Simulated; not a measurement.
## Run report: Be, single-point calculation

- system: Be (Im-3m, 1 atom in the cell)
- method: DFT PBE, scalar-relativistic, plane waves, PAW, no spin polarisation

The structure was built on a prototype by a generator; it need not be a known phase. Figures and captions count atoms from 1; the log counts them from 0 in places.

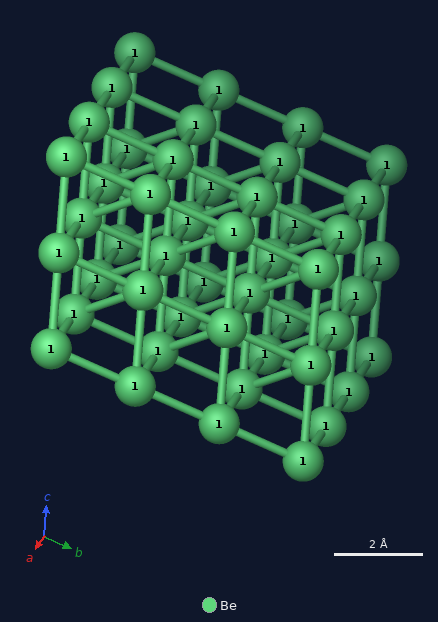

Fig. 1: The input geometry (ball-and-stick view of the cell of the calculation, repeated 3 × 3 × 2, seen at an oblique angle; atoms are numbered from 1 in the order of the input).

Input file
```yaml
crystal:
  lattice:
    - [-1.2676664736, 1.2676664736, 1.2676664736]
    - [1.2676664736, -1.2676664736, 1.2676664736]
    - [1.2676664736, 1.2676664736, -1.2676664736]
  atoms:
    - { symbol: Be, position: [0.0, 0.0, 0.0] }
basis:
  ecutwfc: 420
  ecutrho_ratio: 4
kpoints:
  mp_grid: { grid: [10, 10, 10] }
hamiltonian:
  xc: pbe
scf:
  occupations: { method: gaussian, width: 0.05 }
output:
  forces: true
  stress: true
  eigenvalues: true
```

Run on 2 threads of an Arm (aarch64) CPU, shared host.

The program's output
```
Engine: dft, aarch64-unknown-linux-gnu
Pseudopotentials: kind: paw
Pseudopotential: Be, paw, valence charge 2, recommended cutoff 420 eV (normal), Be.paw
Functional definition: PBE
  parameter kappa = 0.804
  parameter beta = 0.06672455060314922
  exchange = pbe_x(kappa = kappa, mu = beta*pi^2/3)
  correlation = pbe_c(beta = beta)
Crystal: 1 atoms, lattice volume = 8.148 Å³
Basis set: ecut = 420 eV, 141 PW (Γ), exchange–correlation on 30×30×30 points (8 copies of the dense FFT grid, shifted against one another)
Bands: 5, of which v1, the nominal top of the filled ones, is band 1 counted from 1 (0 counted from 0)
Symmetry: 48 space group operations
Space group: Im-3m (ITA 229), of the structure as read, at distance tolerance 2.0e-5 Å
k-points: 47 of 1000
Non-local potential: Be, projectors of the file, l = 0: 2, l = 1: 2, l = 2: 1
PAW form: soft (Blöchl's): semilocal exchange-correlation on the pseudo side does not see the compensation charge
PAW one-centre angular grid: Be, 110 points (default); XC on 64 Gauss nodes
Initial density: superposition of atomic densities (neutral atoms: chi_scale 0, normalization atom), corrected by the library's trained network
Initial wavefunctions: pseudopotential atomic-orbital guess
Functional: x = pbe(κ = 0.804, μ = 0.2195149727645171), c = pbe(β = 0.06672455060314922)
SCF iter   1: F=—  HF=-92.649731 eV  |F-HF|=—  |Δ(HF+E_count)|=         —  Δρ=4.56e-4  dr2=4.86e-6  ethr=1.77e-3  ⟨swp⟩=4.5  Hψ=2178  notcnv=0
preconditioner: auto → none  [insulator: Δε(μ)=0.311 eV  Ē_g=18.469 eV  σ=0.050 eV  W_gap=0.81  n_scr=0 (ndim 8)  ℏωp=18.4 eV  f_vac=0.000  D(μ)=0.24/eV (n_scr^D=0)  ε∞_Penn≈2.0]
SCF iter   2: F=—  HF=-92.649765 eV  |F-HF|=—  |Δ(HF+E_count)|=   3.46e-5  Δρ=2.32e-4  dr2=1.30e-6  ethr=2.43e-7  ⟨swp⟩=1.9  Hψ=656  notcnv=0
iter 3 did not close the SCF: its close was put off for the readings that it lacked (scf_convergence_deferred on its scf_iter line)
SCF iter   3: F=-92.649752 eV  HF=-92.649752 eV  |F-HF|=3.41e-10  |Δ(HF+E_count)|=   1.32e-5  Δρ=5.19e-6  dr2=9.38e-10  ethr=6.48e-8  ⟨swp⟩=1.6  Hψ=279  notcnv=0
iter 4 did not close the SCF: its close was put off for the readings that it lacked (scf_convergence_deferred on its scf_iter line)
SCF iter   4: F=-92.649752 eV  HF=-92.649752 eV  |F-HF|=5.19e-11  |Δ(HF+E_count)|=   1.65e-9  Δρ=1.88e-6  dr2=9.54e-11  ethr=4.69e-11  ⟨swp⟩=1.4  Hψ=271  notcnv=0
iter 5 did not close the SCF: its close was put off for the readings that it lacked (scf_convergence_deferred on its scf_iter line)
SCF iter   5: F=-92.649752 eV  HF=-92.649752 eV  |F-HF|=2.84e-13  |Δ(HF+E_count)|=  5.63e-11  Δρ=1.02e-7  dr2=2.69e-13  ethr=4.77e-12  ⟨swp⟩=2.0  Hψ=298  notcnv=0
SCF iter   6: F=-92.649752 eV  HF=-92.649752 eV  |F-HF|=2.84e-14  |Δ(HF+E_count)|=  2.84e-13  Δρ=8.27e-9  dr2=1.73e-15  ethr=1.00e-12  ⟨swp⟩=1.0  Hψ=580  notcnv=0
SCF 1 converged in 6 iterations: F = -92.649752 eV  dr2 = 1.73e-15
  greatest PAW one-centre occupation: 0.340 electrons in one spin orbital (limit 2), on the Be atom at site 0 (counted from 0), in its partial waves of l = 0
```

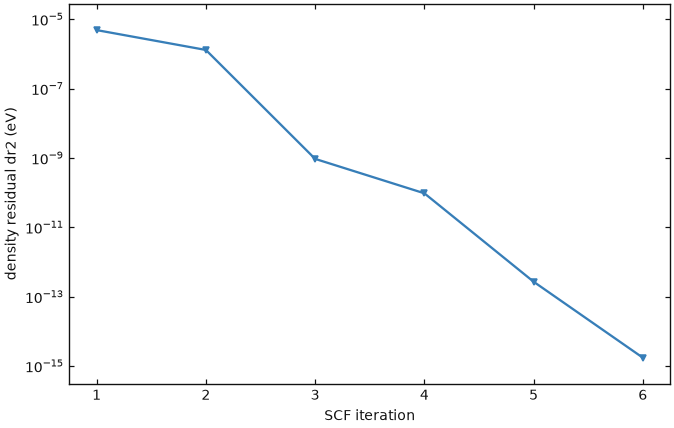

Fig. 2: Convergence of the self-consistent field: density residual dr2 against the SCF iteration. The residual falls at every step.

```
SCF converged after 6 iterations
Free energy (F): -92.649752 eV
Harris-Foulkes:  -92.649752 eV  (|F-HF|=2.84e-14)
Internal energy: -92.649448 eV  (E = F + TS)
E sigma→0 (E₀):  -92.649600 eV
Entropy (-TS):   -0.000305 eV (-0.305 meV/atom)
Fermi energy:    8.521847 eV
--- Per-component energies (eV) ---
  E_band       = 5.866752
  E_kinetic    = 20.763996
  E_local      = 2.847094  (includes V_loc(G=0)·N_el)
  E_nonlocal   = 4.215675
  E_hartree    = 0.017221
  E_xc         = -19.637405
  E_vxc        = -20.618887  (∫ρ·V_xc dr)
  E_paw        = -59.517337  (= ΣΔE_a)
  E_vpaw       = -1.375567  (= ΣTr[D̂ρ^β])
  E_aug_tail   = -0.000001  (compensation charges beyond the density's cutoff)
  E_ewald      = -41.338690
  E_smearing   = -0.000305  (= −TS)
  E_closure    = 0.000000  (closes the sum)
  Σ components = -92.649752   (vs F -92.649752, Δ=0.00e0)
--- Forces (eV/Å), atoms counted from 1 ---
  atom   1  Be     0.00000000    -0.00000000    -0.00000000
  max |Σ_I F_I| component: 1.08e-32 eV/Å
--- Stress (GPa, compression-positive) ---
       -4.744201       0.000000      -0.000000
        0.000000      -4.744201      -0.000000
        0.000000      -0.000000      -4.744201
  P = ⅓ Tr σ = -4.7442 GPa (-47.442 kbar)
--- Band table (eV; the first three rows and the last of 47) ---
  k-point 0: bands = ["-3.3345", "27.4902", "27.4902", "27.4902", "38.6855"]
  k-point 1: bands = ["-2.9882", "25.7820", "26.2803", "27.1006", "35.5192"]
  k-point 2: bands = ["-1.9493", "21.1971", "24.0904", "26.0863", "32.7705"]
  k-point 46: bands = ["12.5471", "12.5471", "12.5471", "18.3354", "18.3354"]
```

Key numbers

```csv
quantity,value
outcome,converged
space group (tolerance 0.01 Å),Im-3m (229)
electrons treated,2
free energy,−92.6498 eV
Fermi energy,8.522 eV
gap on the k-point mesh,none (metallic)
pressure,−4.74 GPa
largest force (length of the vector),under 0.001 eV/Å
peak memory,0.23 GiB
```

Time and hardware: the PBE single point behind this needed 0.24 s (wall time) on 2 threads (processor not recorded). The program was a development build.
